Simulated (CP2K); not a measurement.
# PM6 run of CHF2I (difluoroiodomethane)

Aim: the energy change on altering one bond length of CHF2I (difluoroiodomethane) at PM6, from 2 runs. 

The results are computed with CP2K 2026.2.

2 further runs of the same task are left out: 1 that didn't finish, 1 set aside as unsound or not needed.

## (1) Starting point

CHF2I: 5 atoms, total charge 0, spin state singlet. SMILES: `FC(F)I`. The shape is that of a PBE0-D4/def2-TZVP optimisation.

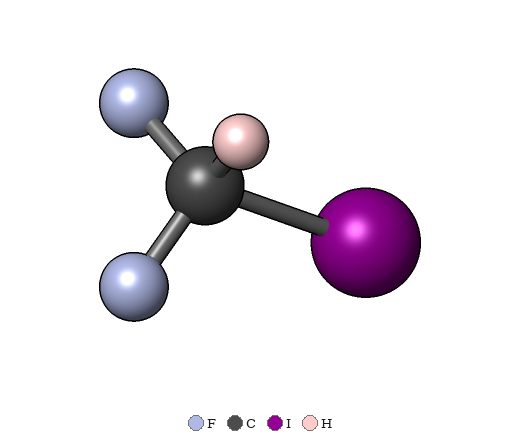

The structure, seen from a chosen angle (fluorine light blue, carbon dark grey, iodine purple, hydrogen pink).

## (2) Energy and forces at PM6

The input, molecule.xyz:

```xyz
5

F      0.211000    -0.537300     1.259800
C      0.192700    -0.022000     0.029500
F      0.626100    -0.950000    -0.825200
I     -1.810300     0.574600    -0.487400
H      0.830500     0.861000    -0.018300
```

The input, run.inp:

```
&force_eval
  method QS
  &dft
    &qs
      method PM6
      eps_default 1.0E-10
      &se
        &coulomb
          cutoff [angstrom] 50
          rc_range [angstrom] 0
        &end coulomb
        &exchange
          cutoff [angstrom] 50
          rc_range [angstrom] 0
        &end exchange
      &end se
    &end qs
    &poisson
      periodic NONE
      poisson_solver ANALYTIC
    &end poisson
    &scf
      scf_guess ATOMIC
      eps_scf 1.0E-07
      max_scf 150
      added_mos 4
      &diagonalization
        algorithm STANDARD
      &end diagonalization
      &mixing
        method DIRECT_P_MIXING
        alpha 0.4
      &end mixing
    &end scf
    &print
      &moments
        periodic F
        reference COM
        max_moment 1
      &end moments
      &mo ON
        energies T
        occupation_numbers T
        ndigits 6
        &each
          qs_scf 0
        &end each
        add_last NUMERIC
      &end mo
      &hirshfeld OFF
      &end hirshfeld
    &end print
  &end dft
  &subsys
    &cell
      abc 10.6 9.8 10.1
      periodic NONE
    &end cell
    &topology
      coord_file_name molecule.xyz
      coord_file_format XYZ
      &center_coordinates
      &end center_coordinates
    &end topology
  &end subsys
  &print
    &forces ON
    &end forces
  &end print
&end force_eval

&global
  project_name run
  run_type ENERGY_FORCE
  print_level MEDIUM
&end global
```

Run with:

```
$ OMP_NUM_THREADS=1 cp2k.psmp -i run.inp > run.out 2>&1
```

What it wrote, cut to the lines that bear on the results:

```text
CP2K| version string:                                       CP2K version 2026.2
[...]
 GLOBAL| Method name                                                        CP2K
[...]
 GLOBAL| Run type                                                   ENERGY_FORCE
[...]
                             - Atoms:                                          5
[...]
                             - Spherical basis functions:                     22
[...]
 Number of electrons:                                                         26
[...]
     1 P_Mix/Diag. 0.40E+00    0.0     0.72591065       -45.6039924092 -4.56E+01
[...]
    23 DIIS/Diag.  0.82E-07    0.0     0.00000009       -48.7637480350 -1.92E-13
  *** SCF run converged in    23 steps ***
  Core-core repulsion energy [eV]:                           1513.97793915572720
  Core Hamiltonian energy [eV]:                             -2201.01562996444773
  Two-electron integral energy [eV]:                        -1279.78275051392848
  Electronic energy [eV]:                                   -2840.90700522141151
  Total energy [eV]:                                        -1326.92906606568476
  Atomic reference energy [eV]:                              1323.30710605498007
  Heat of formation [kcal/mol]:                               -83.52438868970368
[...]
 SE_DIPOLE| Moment [Debye]         -0.43873625      -1.28724046       0.16740980
 SE_DIPOLE| Derivative [a.u.]       0.00000000       0.00000000       0.00000000
 ENERGY| Total FORCE_EVAL ( QS ) energy [hartree]            -48.763748035033359
 FORCES| Atomic forces [hartree/bohr]
 FORCES|   Atom     x               y               z               |f|
 FORCES|      1  1.90411702E-03 -1.03501762E-02 -4.64474890E-04   1.05341134E-02
 FORCES|      2 -3.95008653E-03  1.09106781E-02 -2.95221208E-03   1.19733720E-02
 FORCES|      3  8.35459080E-04 -9.28419150E-03  4.90203636E-03   1.05320541E-02
 FORCES|      4 -7.12750194E-03 -1.08253896E-06 -1.41833529E-03   7.26725258E-03
 FORCES|      5  8.33801237E-03  8.72477213E-03 -6.70141053E-05   1.20684958E-02
 FORCES| Sum     9.99200722E-16  1.11022302E-16 -1.31838984E-15
 FORCES| Total atomic force                                       1.65797461E-15
[...]
```

Wall time 0.82 s (1 thread of Intel Xeon 6975P-C (Granite Rapids), shared host); peak memory 0.19 GiB.

## (3) The distorted shape, same level

The input, molecule.xyz:

```xyz
5

F      0.083419    -0.713929     1.269362
C      0.065119    -0.198629     0.039062
F      0.498519    -1.126629    -0.815638
I     -1.937881     0.397971    -0.477838
H      0.830500     0.861000    -0.018300
```

The input, gas.inp:

```
&GLOBAL
   PROJECT_NAME gas
   RUN_TYPE ENERGY_FORCE
   PRINT_LEVEL MEDIUM
&END GLOBAL

&FORCE_EVAL
   METHOD QUICKSTEP
   &DFT
      CHARGE 0
      MULTIPLICITY 1
      &QS
         METHOD PM6
         EPS_DEFAULT 1.0E-10
         &SE
            &COULOMB
               CUTOFF [angstrom] 50
               RC_RANGE [angstrom] 0
            &END COULOMB
            &EXCHANGE
               CUTOFF [angstrom] 50
               RC_RANGE [angstrom] 0
            &END EXCHANGE
         &END SE
      &END QS
      ! isolated system
      &POISSON
         PERIODIC NONE
         POISSON_SOLVER ANALYTIC
      &END POISSON
      ! self-consistent field
      &SCF
         SCF_GUESS ATOMIC
         EPS_SCF 1.0E-07
         MAX_SCF 150
         ADDED_MOS 4
         &DIAGONALIZATION
            ALGORITHM STANDARD
         &END DIAGONALIZATION
         &MIXING
            METHOD DIRECT_P_MIXING
            ALPHA 0.4
         &END MIXING
      &END SCF
      ! extra output
      &PRINT
         &MOMENTS
            PERIODIC F
            REFERENCE COM
            MAX_MOMENT 1
         &END MOMENTS
         &MO ON
            ENERGIES T
            OCCUPATION_NUMBERS T
            NDIGITS 6
            &EACH
               QS_SCF 0
            &END EACH
            ADD_LAST NUMERIC
         &END MO
         &HIRSHFELD OFF
         &END HIRSHFELD
      &END PRINT
   &END DFT
   &SUBSYS
      ! box in angstrom
      &CELL
         ABC [angstrom] 10.8 10 10.1
         PERIODIC NONE
      &END CELL
      &TOPOLOGY
         COORD_FILE_NAME molecule.xyz
         COORD_FILE_FORMAT XYZ
         &CENTER_COORDINATES
         &END CENTER_COORDINATES
      &END TOPOLOGY
   &END SUBSYS
   &PRINT
      &FORCES ON
      &END FORCES
   &END PRINT
&END FORCE_EVAL
```

Run with:

```
$ OMP_NUM_THREADS=1 cp2k.psmp gas.inp > gas.out
```

What it wrote, cut to the lines that bear on the results:

```text
CP2K| version string:                                       CP2K version 2026.2
[...]
 GLOBAL| Method name                                                        CP2K
[...]
 GLOBAL| Run type                                                   ENERGY_FORCE
[...]
                             - Atoms:                                          5
[...]
                             - Spherical basis functions:                     22
[...]
 Number of electrons:                                                         26
[...]
     1 P_Mix/Diag. 0.40E+00    0.0     0.68915363       -45.6961784202 -4.57E+01
[...]
    26 DIIS/Diag.  0.61E-07    0.0     0.00000009       -48.7502491335 -6.39E-14
  *** SCF run converged in    26 steps ***
  Core-core repulsion energy [eV]:                           1500.69828127859341
  Core Hamiltonian energy [eV]:                             -2200.60023544019759
  Two-electron integral energy [eV]:                        -1253.31957622591949
  Electronic energy [eV]:                                   -2827.26002355315768
  Total energy [eV]:                                        -1326.56174227456381
  Atomic reference energy [eV]:                              1323.30710605498007
  Heat of formation [kcal/mol]:                               -75.05370016363425
[...]
 SE_DIPOLE| Moment [Debye]         -0.69602836      -1.53441033       0.16510712
 SE_DIPOLE| Derivative [a.u.]       0.00000000       0.00000000       0.00000000
 ENERGY| Total FORCE_EVAL ( QS ) energy [hartree]            -48.750249133505349
 FORCES| Atomic forces [hartree/bohr]
 FORCES|   Atom     x               y               z               |f|
 FORCES|      1  4.32991173E-03 -4.00805755E-03 -7.20409073E-03   9.31190550E-03
 FORCES|      2  3.51109429E-02  6.19195985E-02 -5.27217211E-03   7.13765422E-02
 FORCES|      3  1.05881270E-03 -7.52690195E-04  9.22485629E-03   9.31587894E-03
 FORCES|      4 -2.85160672E-03  2.38467830E-04 -6.14404225E-04   2.92677644E-03
 FORCES|      5 -3.76480606E-02 -5.73973185E-02  3.86581078E-03   6.87515319E-02
 FORCES| Sum     4.99600361E-16  5.55111512E-16  1.88737914E-15
 FORCES| Total atomic force                                       2.02976583E-15
[...]
```

Wall time 0.88 s (1 thread of Intel Xeon 6975P-C (Granite Rapids), shared host); peak memory 0.19 GiB.

## (4) Outcome

At PM6:

```
                                                         quantity           value
                                        first shape: total energy    -48.76375 Eh
                                       first shape: dipole moment          1.37 D
                                         first shape: HOMO energy       -10.49 eV
                                         first shape: LUMO energy        -1.91 eV
                                       first shape: HOMO–LUMO gap         8.58 eV
           first shape: heat of formation at this unrelaxed shape  -83.5 kcal/mol
                            first shape: largest force on an atom      0.621 eV/Å
                                    distorted shape: total energy    -48.75025 Eh
                                   distorted shape: dipole moment          1.69 D
                                     distorted shape: HOMO energy       -10.40 eV
                                     distorted shape: LUMO energy        -1.77 eV
                                   distorted shape: HOMO–LUMO gap         8.63 eV
       distorted shape: heat of formation at this unrelaxed shape  -75.1 kcal/mol
                        distorted shape: largest force on an atom      3.670 eV/Å
energy change with the C2–H5 bond stretched from 1.090 to 1.308 Å        0.367 eV
```

With the C2–H5 bond stretched from 1.090 to 1.308 Å the energy rises by 0.37 eV (8.5 kcal/mol). The first shape isn't relaxed at this level, so the change isn't measured from a minimum. The largest force (first shape) is 0.62 eV/Å: the shape isn't a stationary point for this species at this level.
